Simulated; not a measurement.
BHBrCl3: several calculations on one system

### Relaxation

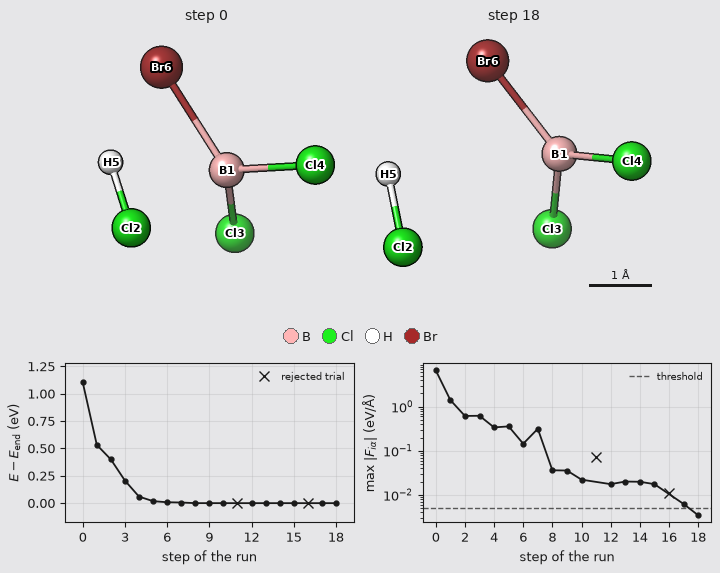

First and last geometry of a relaxation of BHBrCl3 (started from a transition state, displaced along its imaginary mode), with the history of the run. A ball-and-stick model, seen at a tilt.

Method: RKS PBE0-D4/def2-TZVP. Set-up: force threshold 0.005 eV/Å; at most 200 steps.

Question: Read the history and describe the run.

Answer: It converged. The atom that moves furthest after the best rigid fit is Cl2 (0.79 Å). Largest moves by element: Cl 0.79 Å, H 0.61 Å, B 0.60 Å, Br 0.39 Å. Some distances before and after: B1–Cl2 2.195 → 3.581 Å, Cl2–Br6 3.016 → 3.923 Å, H5–Br6 2.081 → 2.964 Å, Cl2–H5 1.160 → 1.281 Å. Among the angles between lasting bonds that change: Cl3–B1–Cl4 116.5° → 120.9°, Cl3–B1–Br6 116.6° → 119.5°. Over 16 accepted moves (18 points after the start) the energy falls by 1.104 eV. The largest force component goes from 6.7 to 0.0035 eV/Å. The line search rejected the trial steps at points 11, 16 of the run, counted from 0. Cost: 50 s on 8 threads of Arm Neoverse V1, on a shared host.

| step | E − E(0), eV | largest force component, eV/Å | note |
| --- | --- | --- | --- |
| 0 | 0.0000 | 6.6519 |  |
| 1 | -0.5711 | 1.4132 |  |
| 2 | -0.7042 | 0.6163 |  |
| 3 | -0.8976 | 0.6220 |  |
| 4 | -1.0438 | 0.3390 |  |
| 5 | -1.0855 | 0.3575 |  |
| 6 | -1.0955 | 0.1446 |  |
| 7 | -1.0979 | 0.3156 |  |
| 8 | -1.1036 | 0.0362 |  |
| 9 | -1.1036 | 0.0357 |  |
| 10 | -1.1037 | 0.0222 |  |
| 11 | -1.1036 | 0.0715 | rejected |
| 12 | -1.1037 | 0.0175 |  |
| 13 | -1.1037 | 0.0201 |  |
| 14 | -1.1038 | 0.0199 |  |
| 15 | -1.1038 | 0.0176 |  |
| 16 | -1.1038 | 0.0112 | rejected |
| 17 | -1.1038 | 0.0063 |  |
| 18 | -1.1038 | 0.0035 |  |

### Relaxation

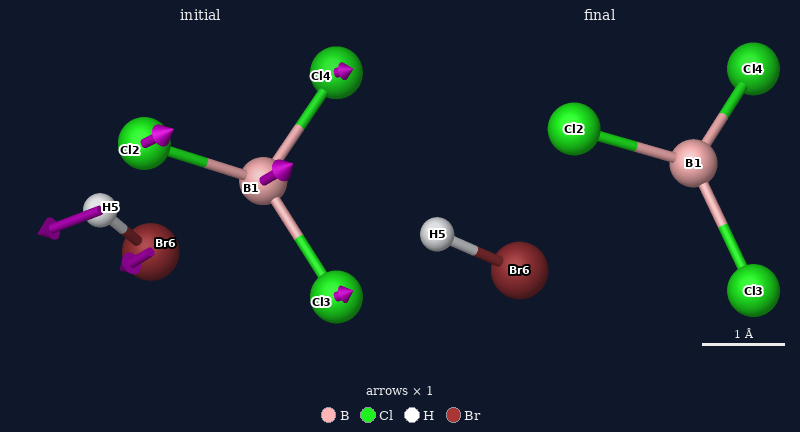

The structure of BHBrCl3 (started from a transition state, displaced along its imaginary mode) before (left) and after (right) a relaxation, at one scale. The purple arrows give the displacements, at their true length.

Style: ball-and-stick. Shown from a free direction.

Computed with an electronic-structure code, RKS PBE0-D4/def2-TZVP.

The input:
```yaml
crystal:
  periodic: [false, false, false]
  atoms:
    - {symbol: B, position_ang: [-0.406208, -0.213910, -0.386139]}
    - {symbol: Cl, position_ang: [0.840812, 0.763828, -1.219021]}
    - {symbol: Cl, position_ang: [-0.305301, -1.965845, -0.603120]}
    - {symbol: Cl, position_ang: [-1.998832, 0.532735, -0.205571]}
    - {symbol: H, position_ang: [1.214304, 0.714899, 0.679783]}
    - {symbol: Br, position_ang: [0.655325, 0.168294, 1.733968]}
basis:
  gaussian: {orbitals: def2-TZVP}
hamiltonian: {xc: pbe0, dispersion: d4}
relax: {f_tol: 0.005, max_steps: 200}
```

Launched with:
```bash
dft run in.yaml --threads 8 --pin off --events-out ev --progress --plain --max-ram 19148MiB
```

### What changed between the two?

The atom that moves furthest after the best rigid fit is H5 (1.02 Å). Largest moves by element: H 1.02 Å, Br 0.64 Å, B 0.62 Å, Cl 0.54 Å. Near-neighbour distances that change, for instance: Cl2–H5 1.936 → 3.376 Å, B1–Br6 2.402 → 3.658 Å, Cl2–Br6 3.018 → 3.992 Å, Cl3–Br6 3.307 → 4.096 Å. Among the angles between lasting bonds that change: Cl2–B1–Cl3 116.4° → 119.8°. The energy falls by 1.014 eV in 18 geometry steps. The largest force component goes from 4.5 to 0.00034 eV/Å. The forces were under the threshold at step 11 (counted from 0), but the run went on from there.

### Reaction

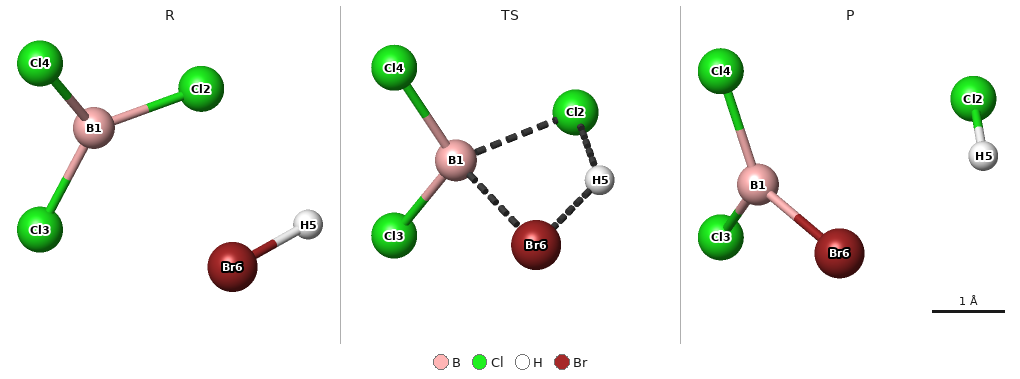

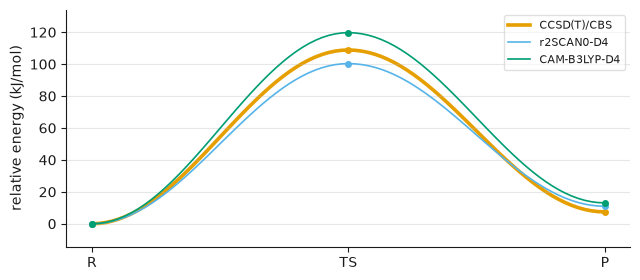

A reaction step of BHBrCl3, with its energy diagram. A ball-and-stick model, seen from a free direction. Dashed sticks mark bonds that form or break.

Stationary points at PBE0-D4/def2-TZVP, single-point energies with CCSD(T)/CBS, r2SCAN0-D4, CAM-B3LYP-D4 (def2-TZVPP where no basis is named). The energies are electronic, without zero-point or thermal terms, and both ends are the minima reached downhill from the saddle, with any fragments still in contact. CCSD(T)/CBS stands for a frozen-core estimate: MP2 correlation extrapolated from def2-TZVPP and def2-QZVPP, CCSD(T) minus MP2 from the smaller set.

Describe the step and its energetics.

Counted by bonded pieces, R holds BCl₃ + HBr and P holds BBrCl₂ + HCl. From R over the saddle to P, bonds form: B1–Br6 (3.66 → 2.20 → 1.91 Å), Cl2–H5 (3.38 → 1.55 → 1.28 Å). Bonds break: B1–Cl2 (1.74 → 1.99 → 3.58 Å), H5–Br6 (1.42 → 1.70 → 2.96 Å). The saddle has one imaginary mode, 669i cm⁻¹. With CCSD(T)/CBS the barrier is 108.8 kJ/mol from R and 101.4 kJ/mol from P, and P lies 7.4 kJ/mol above R.

```tsv
level	barrier from R (kJ/mol)	barrier from P (kJ/mol)	P less R (kJ/mol)
CCSD(T)/CBS	108.8	101.4	7.4
r2SCAN0-D4	100.3	89.4	11.0
CAM-B3LYP-D4	119.7	106.6	13.1
```

Against CCSD(T)/CBS, r2SCAN0-D4 comes closest on the barrier from R (−8.5 kJ/mol) and CAM-B3LYP-D4 misses most (+10.9 kJ/mol).

Limits of the set-up: the start holds two separate molecules, 3.4 Å apart at their closest, whose relative position is a soft coordinate.
